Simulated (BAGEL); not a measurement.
**CH2F3Si (SMILES [CH2][Si](F)(F)F) at ROHF/6-31G(d) (density fitting with qzvpp-jkfit, spherical functions)**

Aim: the energy change on altering one bond length of CH2F3Si at ROHF/6-31G* (density fitting with qzvpp-jkfit, spherical functions), from 2 runs. 

The calculation is run with BAGEL 1.2.2.

**1. The molecule**

CH2F3Si has 7 atoms, charge 0, and is taken as a doublet. As SMILES, `[CH2][Si](F)(F)F`. The coordinates come from a PBE0-D4/def2-TZVP relaxation.

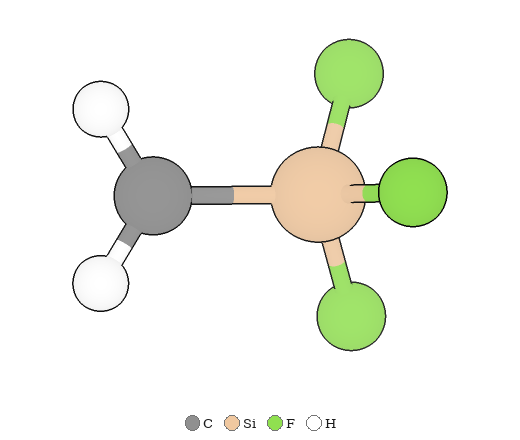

Viewed from a chosen angle; carbon grey, silicon light orange, fluorine green, hydrogen white.

**2. A single-point energy at ROHF/6-31G(d) (density fitting with qzvpp-jkfit, spherical functions)**

Input file input.json:

```json
{ "bagel": [

{
  "title": "molecule",
  "basis": "6-31gs.json",
  "df_basis": "qzvpp-jkfit",
  "angstrom": true,
  "geometry": [
    { "atom": "C", "xyz": [   -0.691800,    0.401700,    0.763500 ] },
    { "atom": "Si", "xyz": [    0.442900,   -0.260900,   -0.483500 ] },
    { "atom": "F", "xyz": [    0.009400,    0.178500,   -1.934200 ] },
    { "atom": "F", "xyz": [    0.495400,   -1.838000,   -0.481100 ] },
    { "atom": "F", "xyz": [    1.916900,    0.241300,   -0.236600 ] },
    { "atom": "H", "xyz": [   -1.731100,    0.616200,    0.542200 ] },
    { "atom": "H", "xyz": [   -0.380400,    0.593100,    1.784100 ] }
  ]
},
{
  "title": "rohf",
  "nopen": 1
},
{
  "title": "print",
  "file": "orbitals.molden",
  "orbitals": true
}

]}
```

The basis set 6-31G* is read from a file made from the Basis Set Exchange's data (not shown).

On the command line:

```
$ BAGEL_NUM_THREADS=1 BAGEL input.json > input.out
```

What it wrote:

```text
* using 1 threads per process

  ===============================================================
  ===============================================================

  *** Geometry ***

  { "atom" : "C", "xyz" : [     -1.307313,      0.759103,      1.442806 ] },
  { "atom" : "Si", "xyz" : [      0.836960,     -0.493030,     -0.913683 ] },
  { "atom" : "F", "xyz" : [      0.017763,      0.337316,     -3.655108 ] },
  { "atom" : "F", "xyz" : [      0.936170,     -3.473317,     -0.909147 ] },
  { "atom" : "F", "xyz" : [      3.622416,      0.455991,     -0.447109 ] },
  { "atom" : "H", "xyz" : [     -3.271305,      1.164449,      1.024610 ] },
  { "atom" : "H", "xyz" : [     -0.718852,      1.120797,      3.371460 ] },

  Number of auxiliary basis functions:      470

  Since a DF basis is specified, we compute 2- and 3-index integrals:
    o Being stored without compression. Storage requirement is 0.023 GB

  Number of basis functions:       78
  Number of electrons      :       49

    * METHOD: MOLECULE                             0.19

  *** Open-shell HF ***

  === Nuclear Repulsion ===
   252.9033893138

      * DIIS with orbital gradients will be used.

  === ROHF iteration (6-31gs.json) ===
      0       -626.16215719          0.04865594           0.12
      1       -626.34312374          0.02961717           0.12
      2       -626.40177523          0.01742575           0.12
      3       -626.43425429          0.00057437           0.12
      4       -626.43432126          0.00010468           0.12
      5       -626.43432527          0.00002864           0.12
      6       -626.43432580          0.00000832           0.12
      7       -626.43432584          0.00000377           0.12
      8       -626.43432585          0.00000143           0.12
      9       -626.43432585          0.00000076           0.12
     10       -626.43432586          0.00000032           0.12
     11       -626.43432586          0.00000012           0.11
     12       -626.43432586          0.00000005           0.12
     13       -626.43432586          0.00000002           0.12
     14       -626.43432586          0.00000001           0.12
    * SCF iteration converged.

    * S^2 (ROHF) is 0.7500

    * Permanent dipole moment:
           (    0.631312,    -0.362530,    -0.692793) a.u.

    * METHOD: ROHF                                 1.93

    * METHOD: PRINT                                0.01

  ===============================================================
```

Wall time 2.3 s (1 thread of Arm Neoverse V2, shared host); peak memory 0.11 GiB.

**3. The distorted shape at the same level**

Input file input.json:

```json
{ "bagel": [

{
  "title": "molecule",
  "basis": "6-31gs.json",
  "df_basis": "qzvpp-jkfit",
  "angstrom": "true",
  "geometry": [
    { "atom": "C", "xyz": [   -0.785219,    0.344281,    0.457323 ] },
    { "atom": "Si", "xyz": [    0.349481,   -0.318319,   -0.789677 ] },
    { "atom": "F", "xyz": [   -0.084019,    0.121081,   -2.240377 ] },
    { "atom": "F", "xyz": [    0.401981,   -1.895419,   -0.787277 ] },
    { "atom": "F", "xyz": [    1.823481,    0.183881,   -0.542777 ] },
    { "atom": "H", "xyz": [   -1.824519,    0.558781,    0.236023 ] },
    { "atom": "H", "xyz": [   -0.380400,    0.593100,    1.784100 ] }
  ]
},
{ "title": "rohf", "nopen": 1 },
{ "title": "print", "file": "orbitals.molden", "orbitals": "true" }

]}
```

The basis set 6-31G* is read from a file made from the Basis Set Exchange's data (not shown).

On the command line:

```
$ BAGEL_NUM_THREADS=1 BAGEL input.json > input.out
```

What it wrote:

```text
* using 1 threads per process

  ===============================================================
  ===============================================================

  *** Geometry ***

  { "atom" : "C", "xyz" : [     -1.483849,      0.650597,      0.864215 ] },
  { "atom" : "Si", "xyz" : [      0.660423,     -0.601536,     -1.492273 ] },
  { "atom" : "F", "xyz" : [     -0.158773,      0.228810,     -4.233699 ] },
  { "atom" : "F", "xyz" : [      0.759634,     -3.581823,     -1.487738 ] },
  { "atom" : "F", "xyz" : [      3.445880,      0.347485,     -1.025700 ] },
  { "atom" : "H", "xyz" : [     -3.447841,      1.055943,      0.446019 ] },
  { "atom" : "H", "xyz" : [     -0.718852,      1.120797,      3.371460 ] },

  Number of auxiliary basis functions:      470

  Since a DF basis is specified, we compute 2- and 3-index integrals:
    o Being stored without compression. Storage requirement is 0.023 GB

  Number of basis functions:       78
  Number of electrons      :       49

    * METHOD: MOLECULE                             0.19

  *** Open-shell HF ***

  === Nuclear Repulsion ===
   251.6634415611

      * DIIS with orbital gradients will be used.

  === ROHF iteration (6-31gs.json) ===
      0       -626.11322549          0.04854459           0.12
      1       -626.29601172          0.02972912           0.12
      2       -626.35552906          0.01755355           0.12
      3       -626.38854472          0.00067377           0.12
      4       -626.38865821          0.00012526           0.12
      5       -626.38866486          0.00004746           0.12
      6       -626.38866609          0.00001177           0.11
      7       -626.38866617          0.00000488           0.12
      8       -626.38866619          0.00000176           0.11
      9       -626.38866619          0.00000097           0.12
     10       -626.38866620          0.00000049           0.12
     11       -626.38866620          0.00000020           0.12
     12       -626.38866620          0.00000008           0.12
     13       -626.38866620          0.00000003           0.12
     14       -626.38866620          0.00000001           0.12
    * SCF iteration converged.

    * S^2 (ROHF) is 0.7500

    * Permanent dipole moment:
           (    0.644649,    -0.352585,    -0.642081) a.u.

    * METHOD: ROHF                                 1.93

    * METHOD: PRINT                                0.01

  ===============================================================
```

Wall time 2.3 s (1 thread of Arm Neoverse V2, shared host); peak memory 0.11 GiB.

**4. What came out**

Level: ROHF/6-31G* (density fitting with qzvpp-jkfit, spherical functions).

| quantity | value |
| --- | --- |
| first shape: total energy | -626.43433 Eh |
| first shape: dipole moment | 2.55 D |
| first shape: ⟨S²⟩ | 0.750 |
| distorted shape: total energy | -626.38867 Eh |
| distorted shape: dipole moment | 2.48 D |
| distorted shape: ⟨S²⟩ | 0.750 |
| energy change with the C1–H7 bond stretched from 1.084 to 1.409 Å | 1.242 eV |

In words: With the C1–H7 bond stretched from 1.084 to 1.409 Å the energy rises by 1.24 eV (120 kJ/mol). The first shape isn't relaxed at this level, so the change isn't measured from a minimum.
